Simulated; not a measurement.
**Geometry relaxation of LuBr$_{3}$ (charge −1) (part 1 of 3)**

LuBr$_{3}$ (R-3, 8 atoms in the cell, total charge −1), computed with DFT, PBE, plane waves, PAW, no spin polarisation.

The structure is a generated one, with these elements put on the sites of a known structure type; it need not be a known phase. Figures and captions count atoms from 1; the log counts them from 0 in places.

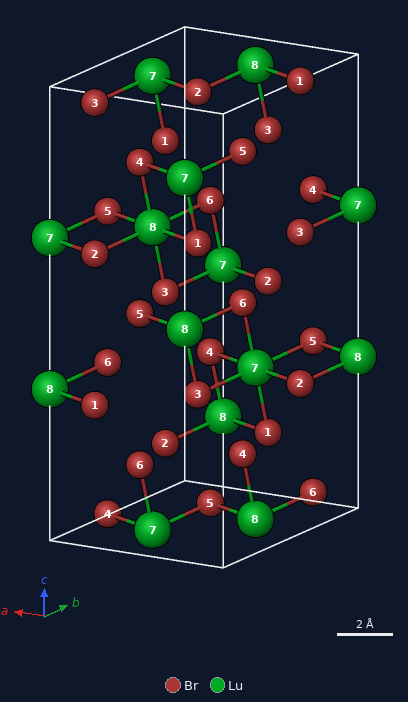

Figure 1. The starting structure (ball-and-stick view of the cell 3 times as large as that of the calculation, set on its symmetry axes, seen at an oblique angle; atoms are numbered from 1 in the order of the input). Near neighbours in the crystal (not all of them lie inside the picture): Br has 2 Lu at 2.71 Å; Lu has 6 Br at 2.71 Å.

## Input file
```yaml
crystal:
  lattice:
    - [3.365205, 5.828704, 0.0]
    - [-3.365205, 5.828704, 0.0]
    - [0.0, -3.885802, 6.414099]
  atoms:
    - { symbol: Br, position: [0.4123, 0.7457, 0.237] }
    - { symbol: Br, position: [0.079, 0.4123, 0.237] }
    - { symbol: Br, position: [0.7457, 0.079, 0.237] }
    - { symbol: Br, position: [0.5877, 0.2543, 0.763] }
    - { symbol: Br, position: [0.921, 0.5877, 0.763] }
    - { symbol: Br, position: [0.2543, 0.921, 0.763] }
    - { symbol: Lu, position: [0.3333, 0.3333, 0.9999] }
    - { symbol: Lu, position: [0.6667, 0.6667, 0.0001] }
  symmetry: { tolerance: 0.0003 }
kpoints:
  mp_grid: { grid: [3, 3, 3], shift: [0, 0, 0] }
magnetization:
  spin_polarized: false
scf:
  occupations: { method: tetrahedron }
hamiltonian:
  pseudopotentials: { kind: paw }
  xc: pbe
total_charge: -1
basis:
  ecutwfc: 420
output:
  forces: true
  stress: true
  eigenvalues: true
relax:
  max_steps: 40
  cell: {}
```

Machine: 1 thread of Arm Neoverse V1, 24 GiB of memory available, shared host.

Launch command:
```bash
dft run input.yaml --threads 1 --pin off --max-ram 2560MiB --backend cpu --events-out ev --progress --plain --runs-dir out
```

## The program's output
```
Warning: relax: with tetrahedron occupations the Hellmann–Feynman forces and the energy need not agree along the walk (scf.occupations.method in the input reference, under Limitations); prefer a smearing scheme for the relaxation and re-run the relaxed geometry with tetrahedron occupations for the final energies/DOS
Warning: output.forces, output.stress, relax.cell or npt_langevin: where a Kohn–Sham band that disperses or a degenerate level is filled in part under the method tetrahedron, the forces or the stress that this run publishes need not agree with its energy (scf.occupations.method in the input reference, under Limitations); prefer a smearing scheme for the forces or the stress
Warning: crystal.lattice misses the space group found at crystal.symmetry.tolerance 3.0e-4 in a digit that the deck types, which is why this is a warning: making the lattice exact moves one of its numbers by a whole unit of that number's last typed decimal, or more. The operation that it misses by the most changes a squared length by the fraction 6.32e-7. The run uses the lattice that is a stretch of the typed one, with no rotation, onto the one that keeps every operation to a double's rounding (on a very oblique basis the stretch itself rounds by more); the deck's lattice vector that moved farthest moved by 1.21e-6 Å. To run the lattice as typed, set crystal.symmetry.tolerance under 6.31e-7, the least fraction by which an operation that the lattice misses changes a squared length (the same key also sets how far an atom may lie from its image, so lowering it can lose operations that the atoms keep only within it), or set crystal.symmetry.detect: false (a key that needs symmetry detection or time reversal refuses this as the deck is read). crystal.lattice made exact, in Å and degrees: [[3.3652044117133757, 5.828705018942493, -3.0291110910993403e-7], [-3.3652044117133757, 5.828705018942493, -3.0291110910993403e-7], [0.0, -3.8858030126282994, 6.414099201940766]]. Pasted over the deck's crystal.lattice, beside positions in fractional coordinates, it runs the same cell (given as lengths and angles, that cell in the form's own orientation, a rigid turn of the misfit's size from the one run here, for which a checkpoint.post_process_only pass over this run's state can be refused: where this run relaxes nothing, give such a pass this deck's own crystal.lattice, as typed; behind a relaxation, as crystal.lattice, the state's own cell, identity.cell in its checkpoint.json), and a matrix so pasted ends this notice, except on a very skew basis of the lattice, where the rounding of the pasted numbers themselves can read as a misfit: the cell is then moved again, and that move is told again. The lattice as run is in this notice's lattice.as_run_ang field (Run.prep()["deck_notices"] in Python, the deck_notice line of an events file, deck_notices of dft run --dry-run=json, or deck_notices in record.json in the deck's checkpoint.write directory).
band count auto-derived: 58 (N_el = 93.0; filled up to band 47; 56 by the electrons, moments and atoms)
Engine: dft, aarch64-unknown-linux-gnu
Pseudopotentials: kind: paw
Pseudopotential: Br, paw, valence charge 7, recommended cutoff 420 eV (normal), Br.paw
Pseudopotential: Lu, paw, valence charge 25, recommended cutoff 420 eV (normal), Lu.paw
Functional definition: PBE
  parameter kappa = 0.804
  parameter beta = 0.06672455060314922
  exchange = pbe_x(kappa = kappa, mu = beta*pi^2/3)
  correlation = pbe_c(beta = beta)
Crystal: 8 atoms, lattice volume = 251.622 Å³
Basis set: ecut = 420 eV, 4947 PW (Γ), exchange–correlation on 90×90×108 points (8 copies of the dense FFT grid, shifted against one another)
Bands: 58, of which v1, the nominal top of the filled ones, is band 47 counted from 1 (46 counted from 0)
Symmetry: 6 space group operations
Space group: R-3 (ITA 148), of the structure as read, at distance tolerance 1.9e-3 Å
k-points: 6 of 27
Non-local potential: Br, projectors of the file, l = 0: 2, l = 1: 2, l = 2: 2
Non-local potential: Lu, projectors of the file, l = 0: 3, l = 1: 2, l = 2: 2, l = 3: 3
PAW form: soft (Blöchl's): semilocal exchange-correlation on the pseudo side does not see the compensation charge
PAW one-centre angular grid: Br, 110 points (default); XC on 64 Gauss nodes
PAW one-centre angular grid: Lu, 590 points (default); XC on 64 Gauss nodes
Initial density: superposition of atomic densities (neutral atoms scaled as one to the charged cell's electrons: chi_scale 0, normalization atom), corrected by the library's trained network
Initial wavefunctions: pseudopotential atomic-orbital guess
Functional: x = pbe(κ = 0.804, μ = 0.2195149727645171), c = pbe(β = 0.06672455060314922)
SCF iter   1: F=—  HF=-46172.263682 eV  |F-HF|=—  |Δ(HF+E_count)|=         —  Δρ=4.20e-2  dr2=5.60e0  ethr=1.77e-3  ⟨swp⟩=9.5  Hψ=1798  notcnv=0  defer=3
preconditioner: auto → Kerker (q_TF=auto, 2.311 Å⁻¹)  [metal: no gap  n_scr=58 (ndim 8)  ℏωp=20.5 eV  f_vac=0.109]
SCF iter   2: F=—  HF=-46171.156060 eV  |F-HF|=—  |Δ(HF+E_count)|=    1.11e0  Δρ=9.12e-3  dr2=9.16e-1  ethr=1.77e-3  ⟨swp⟩=4.5  Hψ=975  notcnv=0  defer=25
SCF iter   3: F=—  HF=-46170.674334 eV  |F-HF|=—  |Δ(HF+E_count)|=   4.82e-1  Δρ=1.16e-2  dr2=8.04e-1  ethr=9.85e-4  ⟨swp⟩=4.2  Hψ=852  notcnv=0  defer=24
SCF iter   4: F=—  HF=-46170.462869 eV  |F-HF|=—  |Δ(HF+E_count)|=   2.11e-1  Δρ=3.26e-3  dr2=1.17e-1  ethr=8.65e-4  ⟨swp⟩=4.2  Hψ=785  notcnv=0  defer=28
SCF iter   5: F=—  HF=-46170.480731 eV  |F-HF|=—  |Δ(HF+E_count)|=   1.79e-2  Δρ=3.41e-3  dr2=2.70e-2  ethr=1.26e-4  ⟨swp⟩=4.3  Hψ=938  notcnv=0  defer=28
SCF iter   6: F=—  HF=-46170.466878 eV  |F-HF|=—  |Δ(HF+E_count)|=   1.39e-2  Δρ=6.94e-4  dr2=3.33e-3  ethr=2.90e-5  ⟨swp⟩=4.2  Hψ=820  notcnv=0  defer=28
SCF iter   7: F=—  HF=-46170.468358 eV  |F-HF|=—  |Δ(HF+E_count)|=   1.48e-3  Δρ=5.54e-4  dr2=7.06e-4  ethr=3.58e-6  ⟨swp⟩=3.7  Hψ=756  notcnv=0  defer=28
SCF iter   8: F=—  HF=-46170.468341 eV  |F-HF|=—  |Δ(HF+E_count)|=   1.66e-5  Δρ=7.04e-5  dr2=3.45e-5  ethr=7.60e-7  ⟨swp⟩=4.5  Hψ=714  notcnv=0  defer=28
SCF iter   9: F=—  HF=-46170.468358 eV  |F-HF|=—  |Δ(HF+E_count)|=   1.75e-5  Δρ=2.66e-5  dr2=5.46e-6  ethr=3.71e-8  ⟨swp⟩=5.0  Hψ=703  notcnv=0  defer=28
SCF iter  10: F=—  HF=-46170.468213 eV  |F-HF|=—  |Δ(HF+E_count)|=   1.45e-4  Δρ=1.07e-5  dr2=6.32e-7  ethr=5.87e-9  ⟨swp⟩=5.0  Hψ=654  notcnv=0  defer=28
SCF iter  11: F=—  HF=-46170.468213 eV  |F-HF|=—  |Δ(HF+E_count)|=   9.59e-8  Δρ=3.71e-6  dr2=8.37e-8  ethr=6.79e-10  ⟨swp⟩=4.7  Hψ=686  notcnv=0  defer=28
SCF iter  12: F=—  HF=-46170.468213 eV  |F-HF|=—  |Δ(HF+E_count)|=   2.34e-7  Δρ=1.54e-6  dr2=9.88e-9  ethr=8.99e-11  ⟨swp⟩=5.0  Hψ=693  notcnv=0  defer=28
SCF iter  13: F=—  HF=-46170.468213 eV  |F-HF|=—  |Δ(HF+E_count)|=   1.73e-8  Δρ=5.12e-7  dr2=8.85e-10  ethr=1.06e-11  ⟨swp⟩=4.8  Hψ=749  notcnv=0  defer=28
SCF iter  14: F=—  HF=-46170.468213 eV  |F-HF|=—  |Δ(HF+E_count)|=   2.45e-8  Δρ=2.07e-7  dr2=1.56e-10  ethr=1.00e-12  ⟨swp⟩=4.3  Hψ=709  notcnv=0  defer=28
SCF iter  15: F=-46170.468213 eV  HF=-46170.468213 eV  |F-HF|=1.46e-11  |Δ(HF+E_count)|=   1.16e-8  Δρ=8.33e-8  dr2=2.15e-11  ethr=1.00e-12  ⟨swp⟩=6.2  Hψ=1744  notcnv=0
SCF 1 converged in 15 iterations: F = -46170.468213 eV  dr2 = 2.15e-11
  greatest PAW one-centre occupation: 0.998 electrons in one spin orbital (limit 2), on the Lu atom at site 7 (counted from 0), in its partial waves of l = 0
relax step   1: F+E_penalty+E_count = -46170.46821288 eV  Δ(F+E_penalty+E_count) = +0.000e0 eV  max|allowed force component| = 5.476e-1 eV/Å  Δτ_max = 0.0000 Å  P = +2.985 GPa  Ω = 251.622 Å³  (15 SCF iters, accepted)
Crystal: 8 atoms, lattice volume = 263.055 Å³
Basis set: ecut = 420 eV, 5193 PW (Γ), exchange–correlation on 90×90×108 points (8 copies of the dense FFT grid, shifted against one another)
Initial density: handed on by an earlier stage of this run
Initial wavefunctions: those handed on with the density
iter 1 solved again at ethr=2.44e-4 eV; its pass at ethr=3.10e-3 eV (dr2=2.27e-1 eV) is discarded
SCF iter   1: F=—  HF=-46171.053298 eV  |F-HF|=—  |Δ(HF+E_count)|=         —  Δρ=6.62e-3  dr2=2.28e-1  ethr=2.44e-4  ⟨swp⟩=3.8  Hψ=2377  notcnv=0
preconditioner: auto → Kerker (q_TF=auto, 2.294 Å⁻¹)  [metal: no gap  n_scr=58 (ndim 8)  ℏωp=20.1 eV  f_vac=0.075]
SCF iter   2: F=—  HF=-46171.009256 eV  |F-HF|=—  |Δ(HF+E_count)|=   4.40e-2  Δρ=4.35e-3  dr2=1.28e-1  ethr=2.44e-4  ⟨swp⟩=3.0  Hψ=418  notcnv=0
SCF iter   3: F=—  HF=-46170.978486 eV  |F-HF|=—  |Δ(HF+E_count)|=   3.08e-2  Δρ=1.89e-3  dr2=1.17e-2  ethr=1.37e-4  ⟨swp⟩=5.0  Hψ=795  notcnv=0
SCF iter   4: F=—  HF=-46170.980296 eV  |F-HF|=—  |Δ(HF+E_count)|=   1.81e-3  Δρ=9.34e-4  dr2=8.28e-3  ethr=1.26e-5  ⟨swp⟩=4.0  Hψ=826  notcnv=0  defer=28
SCF iter   5: F=—  HF=-46170.980009 eV  |F-HF|=—  |Δ(HF+E_count)|=   2.87e-4  Δρ=9.89e-4  dr2=6.29e-3  ethr=8.90e-6  ⟨swp⟩=4.2  Hψ=827  notcnv=0  defer=28
SCF iter   6: F=—  HF=-46170.977978 eV  |F-HF|=—  |Δ(HF+E_count)|=   2.03e-3  Δρ=5.57e-4  dr2=2.17e-3  ethr=6.77e-6  ⟨swp⟩=4.0  Hψ=587  notcnv=0  defer=28
SCF iter   7: F=—  HF=-46170.977587 eV  |F-HF|=—  |Δ(HF+E_count)|=   3.91e-4  Δρ=1.82e-4  dr2=7.94e-5  ethr=2.34e-6  ⟨swp⟩=4.2  Hψ=670  notcnv=0  defer=28
SCF iter   8: F=—  HF=-46170.977672 eV  |F-HF|=—  |Δ(HF+E_count)|=   8.44e-5  Δρ=6.94e-5  dr2=2.07e-5  ethr=8.54e-8  ⟨swp⟩=4.2  Hψ=771  notcnv=0  defer=28
SCF iter   9: F=—  HF=-46170.977715 eV  |F-HF|=—  |Δ(HF+E_count)|=   4.35e-5  Δρ=3.22e-5  dr2=5.19e-6  ethr=2.22e-8  ⟨swp⟩=5.0  Hψ=727  notcnv=0  defer=28
SCF iter  10: F=—  HF=-46170.977550 eV  |F-HF|=—  |Δ(HF+E_count)|=   1.65e-4  Δρ=1.03e-5  dr2=2.85e-7  ethr=5.58e-9  ⟨swp⟩=4.7  Hψ=754  notcnv=0  defer=28
SCF iter  11: F=—  HF=-46170.977550 eV  |F-HF|=—  |Δ(HF+E_count)|=   1.34e-7  Δρ=3.26e-6  dr2=3.44e-8  ethr=3.06e-10  ⟨swp⟩=4.5  Hψ=944  notcnv=0  defer=28
SCF iter  12: F=—  HF=-46170.977550 eV  |F-HF|=—  |Δ(HF+E_count)|=   8.26e-8  Δρ=1.11e-6  dr2=5.33e-9  ethr=3.70e-11  ⟨swp⟩=4.3  Hψ=807  notcnv=0  defer=28
SCF iter  13: F=—  HF=-46170.977550 eV  |F-HF|=—  |Δ(HF+E_count)|=   2.07e-8  Δρ=3.99e-7  dr2=9.17e-10  ethr=5.74e-12  ⟨swp⟩=4.2  Hψ=961  notcnv=0  defer=28
SCF iter  14: F=—  HF=-46170.977550 eV  |F-HF|=—  |Δ(HF+E_count)|=   3.22e-8  Δρ=2.55e-7  dr2=2.86e-10  ethr=1.00e-12  ⟨swp⟩=4.8  Hψ=813  notcnv=0  defer=28
SCF iter  15: F=-46170.977550 eV  HF=-46170.977550 eV  |F-HF|=0.00e0  |Δ(HF+E_count)|=   1.09e-8  Δρ=9.53e-8  dr2=4.70e-11  ethr=1.00e-12  ⟨swp⟩=5.8  Hψ=2129  notcnv=0
SCF 2 converged in 15 iterations: F = -46170.977550 eV  dr2 = 4.70e-11
relax step   2: F+E_penalty+E_count = -46170.97755032 eV  Δ(F+E_penalty+E_count) = -5.093e-1 eV  max|allowed force component| = 5.735e-1 eV/Å  Δτ_max = 0.1947 Å  P = -1.414 GPa  Ω = 263.055 Å³  energy of the carried Pulay correction = -1.513e-3 eV  (15 SCF iters, accepted)
Crystal: 8 atoms, lattice volume = 273.527 Å³
Basis set: ecut = 420 eV, 5369 PW (Γ), exchange–correlation on 90×90×108 points (8 copies of the dense FFT grid, shifted against one another)
iter 1 solved again at ethr=2.46e-4 eV; its pass at ethr=3.10e-3 eV (dr2=2.28e-1 eV) is discarded
```

Time and hardware: the run behind this (8 atoms in its input) took 70 s on one thread of Arm Neoverse V1. The machine was shared, and the program was a development build.
